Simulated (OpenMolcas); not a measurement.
# MgH (SMILES [MgH]): a chain of runs

Wanted: a single-point energy (ROHF/STO-3G), then the energy (CASSCF(3,3)/STO-3G), then the energy (CASPT2(3,3)/STO-3G), then a single-point energy (SC-NEVPT2(3,3)/STO-3G), then a single-point energy (MRCI(3,3)/STO-3G) of MgH. 

The results are computed with OpenMolcas 26.06.

**1. Starting point**

The species is MgH (2 atoms), meant as a doublet with charge 0. SMILES: `[MgH]`. The Mg1–H2 distance was set to 2.768 Å, away from the relaxed value.

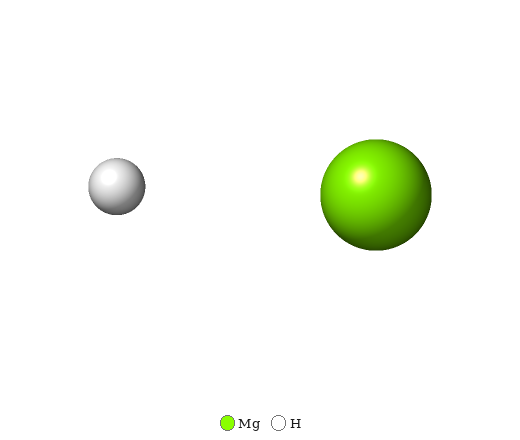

The structure, seen from a chosen angle (magnesium green, hydrogen white).

**2. A single-point energy at ROHF/STO-3G (run 1)**

Input file input.xyz:

```xyz
2

Mg    -1.572208     0.516189    -0.816554
H      0.786090    -0.258090     0.408270
```

Input file step1.inp:

```
>>> EXPORT MOLCAS_PRINT=2

&GATEWAY
  BasLib
  $CurrDir
  Coord
  input.xyz
  Basis
  STO-3G
  Group
  NoSym

&SEWARD

&SCF
  UHF
  Spin
  2
  Scramble
  0.25
  PrOrbitals
  1 1

&RASSCF
  FileOrb
  $Project.UnaOrb
  Spin
  2
  Nactel
  1 0 0
  Inactive
  6
  Ras2
  1
  OutOrbitals
  Canonical
  OrbListing
  Nothing
```

The basis set STO-3G is read from a file made from the Basis Set Exchange's data (not shown).

Started as:

```console
export MOLCAS_MEM=1860
pymolcas step1.inp > step1.log
```

What it wrote, cut to the lines that bear on the results:

```text
--- Start Module: gateway ---
[...]
--- Stop Module: gateway /rc=_RC_ALL_IS_WELL_ ---
[...]
      Basis functions           10
[...]
--- Start Module: scf ---
[...]
       Convergence after  16 Iterations
[...]
::    Total SCF energy                               -197.4790622039
[...]
      Total spin, S                                     0.5091901369
[...]
--- Stop Module: scf /rc=_RC_ALL_IS_WELL_ ---
--- Start Module: rasscf ---
[...]
      Number of active orbitals                  1
[...]
      Spin quantum number                      0.5
[...]
      Active orbitals                            1
[...]
      Number of CSFs                             1
[...]
      Number of root(s) required                 1
[...]
      Convergence after  9 iterations
[...]
      printout of CI-coefficients larger than  0.05 for root  1
      energy=    -197.477951
      conf/sym  1     Coeff  Weight
             1  u   1.00000 1.00000
      Natural orbitals and occupation numbers for root  1
      sym 1:   1.000000
      ************************************************************************************************************************
      *                                                    Final results                                                     *
[...]
::    RASSCF root number  1 Total energy:   -197.47795124
[...]
      Total electronic charge=   13.000000
      Total            charge=   -0.000000
[...]
      Dipole Moment (debye):
      Origin of the operator (angstrom)=   -1.4771    0.4850   -0.7672
                   X= -5.3038E-01               Y=  1.7414E-01               Z= -2.7546E-01           Total=  6.2250E-01
      Quadrupole Moment (debye*angstrom):
[...]
--- Stop Module: rasscf /rc=_RC_ALL_IS_WELL_ ---
[...]
```

Run time: 2.4 s. Hardware: 1 thread of Arm Neoverse V1, shared host; peak memory 0.37 GiB.

**3. A single-point energy at CASSCF(3,3)/STO-3G (run 2)**

input.xyz is that of step 2.

Input file step2.inp:

```
* HMg CASSCF
>>> EXPORT MOLCAS_PRINT=2

&GATEWAY
  BasLib=$CurrDir
  Coord=input.xyz
  Basis=STO-3G
  Group=NoSym

&SEWARD

&RASSCF
  FileOrb=$CurrDir/step1.RasOrb
  Spin=2
  Nactel=3 0 0
  Inactive=5
  Ras2=3
  OrbListing=Nothing
```

The basis set STO-3G is read from a file made from the Basis Set Exchange's data (not shown).

Started as:

```console
export MOLCAS_MEM=1860
pymolcas step2.inp > step2.log
```

What it wrote, cut to the lines that bear on the results:

```text
--- Start Module: gateway ---
[...]
--- Stop Module: gateway /rc=_RC_ALL_IS_WELL_ ---
--- Start Module: seward ---
[...]
      Basis functions           10
--- Stop Module: seward /rc=_RC_ALL_IS_WELL_ ---
--- Start Module: rasscf ---
[...]
      Number of active orbitals                  3
[...]
      Spin quantum number                      0.5
[...]
      Active orbitals                            3
[...]
      Number of CSFs                             8
[...]
      Number of root(s) required                 1
[...]
      Convergence after  5 iterations
[...]
      printout of CI-coefficients larger than  0.05 for root  1
      energy=    -197.490723
      conf/sym  111     Coeff  Weight
             1  2u0  -0.99008 0.98025
             8  0u2  -0.13613 0.01853
      Natural orbitals and occupation numbers for root  1
      sym 1:   1.961722   0.998831   0.039447
      ************************************************************************************************************************
      *                                                    Final results                                                     *
[...]
::    RASSCF root number  1 Total energy:   -197.49072296
[...]
      Total electronic charge=   13.000000
      Total            charge=   -0.000000
[...]
      Dipole Moment (debye):
      Origin of the operator (angstrom)=   -1.4771    0.4850   -0.7672
                   X= -4.3705E-01               Y=  1.4349E-01               Z= -2.2699E-01           Total=  5.1296E-01
      Quadrupole Moment (debye*angstrom):
[...]
--- Stop Module: rasscf /rc=_RC_ALL_IS_WELL_ ---
[...]
```

Wall time 1.6 s (1 thread of Arm Neoverse V1, shared host); peak memory 0.37 GiB.

**4. A single-point energy at CASPT2(3,3)/STO-3G (run 3)**

input.xyz is that of step 3.

Input file step3.inp:

```
>>> EXPORT MOLCAS_PRINT=2
&gateway
baslib=$CurrDir
coord=input.xyz
basis=STO-3G
group=NoSym
&seward
&rasscf
fileorb=$CurrDir/step2.RasOrb
spin=2
nactel=3 0 0
inactive=5
ras2=3
orblisting=Nothing
&caspt2
imaginary=0.1
frozen=1
```

The basis set STO-3G is read from a file made from the Basis Set Exchange's data (not shown).

Started as:

```console
export MOLCAS_MEM=1860
pymolcas step3.inp > step3.log
```

What it wrote, cut to the lines that bear on the results:

```text
--- Start Module: gateway ---
[...]
--- Stop Module: gateway /rc=_RC_ALL_IS_WELL_ ---
[...]
      Basis functions           10
[...]
--- Start Module: rasscf ---
[...]
      Number of active orbitals                  3
[...]
      Spin quantum number                      0.5
[...]
      Active orbitals                            3
[...]
      Number of CSFs                             8
[...]
      Number of root(s) required                 1
[...]
      Convergence after  4 iterations
[...]
      printout of CI-coefficients larger than  0.05 for root  1
      energy=    -197.490723
      conf/sym  111     Coeff  Weight
             1  2u0  -0.99008 0.98025
             8  0u2  -0.13613 0.01853
      Natural orbitals and occupation numbers for root  1
      sym 1:   1.961722   0.998831   0.039447
      ************************************************************************************************************************
      *                                                    Final results                                                     *
[...]
::    RASSCF root number  1 Total energy:   -197.49072296
[...]
      Total electronic charge=   13.000000
      Total            charge=   -0.000000
[...]
      Dipole Moment (debye):
      Origin of the operator (angstrom)=   -1.4771    0.4850   -0.7672
                   X= -4.3705E-01               Y=  1.4349E-01               Z= -2.2699E-01           Total=  5.1296E-01
      Quadrupole Moment (debye*angstrom):
[...]
--- Stop Module: rasscf /rc=_RC_ALL_IS_WELL_ ---
--- Start Module: caspt2 ---
[...]
 ###    WARNING: User changed nr of frozen orbitals.                         ###
 ###############################################################################
[...]
      E2 (Variational):          -0.0289231180
      Total energy:            -197.5196460825
[...]
      Reference weight:           0.98753
[...]
::    CASPT2 Root  1     Total energy:   -197.51964608
[...]
--- Stop Module: caspt2 /rc=_RC_ALL_IS_WELL_ ---
[...]
```

Wall time 1.7 s (1 thread of Arm Neoverse V1, shared host); peak memory 0.37 GiB.

**5. A single-point energy at SC-NEVPT2(3,3)/STO-3G (run 4)**

input.xyz is that of step 4.

Input file step4.inp:

```
&GATEWAY
  BasLib=$CurrDir
  Coord=input.xyz
  Basis=STO-3G
  Group=NoSym

&SEWARD

&RASSCF
  FileOrb=$CurrDir/step2.RasOrb
  Spin=2
  Nactel=3 0 0
  Inactive=5
  Ras2=3
  OrbListing=Nothing

&CASPT2
  SC-NEVPT2
  Frozen=1
```

The basis set STO-3G is read from a file made from the Basis Set Exchange's data (not shown).

Started as:

```console
export MOLCAS_MEM=1860
pymolcas step4.inp > step4.log
```

What it wrote, cut to the lines that bear on the results:

```text
--- Start Module: gateway ---
[...]
--- Stop Module: gateway /rc=_RC_ALL_IS_WELL_ ---
[...]
      Basis functions           10
[...]
--- Start Module: rasscf ---
[...]
      Number of active orbitals                  3
[...]
      Spin quantum number                      0.5
[...]
      Active orbitals                            3
[...]
      Number of CSFs                             8
[...]
      Number of root(s) required                 1
[...]
      Convergence after  4 iterations
[...]
      printout of CI-coefficients larger than  0.05 for root  1
      energy=    -197.490723
      conf/sym  111     Coeff  Weight
             1  2u0  -0.99008 0.98025
             8  0u2  -0.13613 0.01853
      Natural orbitals and occupation numbers for root  1
      sym 1:   1.961722   0.998831   0.039447
      ************************************************************************************************************************
      *                                                    Final results                                                     *
[...]
::    RASSCF root number  1 Total energy:   -197.49072296
[...]
      Total electronic charge=   13.000000
      Total            charge=   -0.000000
[...]
      Dipole Moment (debye):
      Origin of the operator (angstrom)=   -1.4771    0.4850   -0.7672
                   X= -4.3705E-01               Y=  1.4349E-01               Z= -2.2699E-01           Total=  5.1296E-01
      Quadrupole Moment (debye*angstrom):
[...]
--- Stop Module: rasscf /rc=_RC_ALL_IS_WELL_ ---
--- Start Module: caspt2 ---
[...]
 ###    WARNING: User changed nr of frozen orbitals.                         ###
 ###############################################################################
[...]
      E2 (Variational):          -0.0262356546
[...]
      E2 (Variational):          -0.0262003236
      Total energy:            -197.5169232881
[...]
      Reference weight:           0.99092
[...]
::    SC-NEVPT2 Root  1     Total energy:   -197.51692329
[...]
--- Stop Module: caspt2 /rc=_RC_ALL_IS_WELL_ ---
[...]
```

Run time: 1.7 s. Hardware: 1 thread of Arm Neoverse V1, shared host; peak memory 0.37 GiB.

**6. A single-point energy at MRCI(3,3)/STO-3G (run 5)**

input.xyz is that of step 5.

Input file step5.inp:

```
&GATEWAY
 BasLib
 $CurrDir
 Coord
 input.xyz
 Basis
 STO-3G
 Group
 NoSym

&SEWARD

&RASSCF
 FileOrb
 $CurrDir/step2.RasOrb
 Spin
 2
 Nactel
 3 0 0
 Inactive
 5
 Ras2
 3
 OrbListing
 Nothing

&MOTRA
 LumOrb
 Frozen
 1

&GUGA
 Electrons
 11
 Spin
 2
 Inactive
 4
 Active
 3
 CIAll
 1

&MRCI
 SDCI
```

The basis set STO-3G is read from a file made from the Basis Set Exchange's data (not shown).

Started as:

```console
export MOLCAS_MEM=1860
pymolcas step5.inp > step5.log
```

What it wrote, cut to the lines that bear on the results:

```text
--- Start Module: gateway ---
[...]
--- Stop Module: gateway /rc=_RC_ALL_IS_WELL_ ---
[...]
      Basis functions           10
[...]
      Number of active orbitals                  3
[...]
      Spin quantum number                      0.5
[...]
      Active orbitals                            3
[...]
      Number of CSFs                             8
[...]
      Number of root(s) required                 1
[...]
      Convergence after  4 iterations
[...]
      printout of CI-coefficients larger than  0.05 for root  1
      energy=    -197.490723
      conf/sym  111     Coeff  Weight
             1  2u0  -0.99008 0.98025
             8  0u2  -0.13613 0.01853
      Natural orbitals and occupation numbers for root  1
      sym 1:   1.961722   0.998831   0.039447
      ************************************************************************************************************************
      *                                                    Final results                                                     *
[...]
::    RASSCF root number  1 Total energy:   -197.49072296
[...]
      Dipole Moment (debye):
      Origin of the operator (angstrom)=   -1.4771    0.4850   -0.7672
                   X= -4.3705E-01               Y=  1.4349E-01               Z= -2.2699E-01           Total=  5.1296E-01
      Quadrupole Moment (debye*angstrom):
[...]
      *** WARNING: Default frozen orbitals is overwritten by user input.
      *** Default values:   2
[...]
--- Start Module: guga ---
[...]
--- Stop Module: guga /rc=_RC_ALL_IS_WELL_ ---
--- Start Module: mrci ---
[...]
       (But an ACPF correction will be computed)
       USE THE DEFAULT ACPF G-VALUE GFAC=  0.18181818181818182
[...]
                      CI ENERGY:  -197.53044213
[...]
                ACPF CORRECTION:    -0.00126497
[...]
      Total electronic charge=   13.000000
      Total            charge=   -0.000000
[...]
     ACPF CORRECTION:     -0.00126497
[...]
  CI State   1     Total energy:   -197.53044213     QDav:     -0.00155709     QACPF:     -0.00126497
[...]
--- Stop Module: mrci /rc=_RC_ALL_IS_WELL_ ---
[...]
```

It took 1.8 s on 1 thread of Arm Neoverse V1, shared host; peak memory 0.37 GiB.

**7. Summary of results**

```
                         quantity                                                                value
 run 1, ROHF/STO-3G: total energy                                                        -197.47795 Eh
run 1, ROHF/STO-3G: dipole moment                                                               0.62 D
        run 2, CASSCF(3,3)/STO-3G  no result (a known fault or a wrong state: its values are left out)
        run 3, CASPT2(3,3)/STO-3G  no result (a known fault or a wrong state: its values are left out)
     run 4, SC-NEVPT2(3,3)/STO-3G  no result (a known fault or a wrong state: its values are left out)
          run 5, MRCI(3,3)/STO-3G  no result (a known fault or a wrong state: its values are left out)
```

**Reading.** 4 of the 5 runs ended normally but are set aside, since settings or state are in doubt.
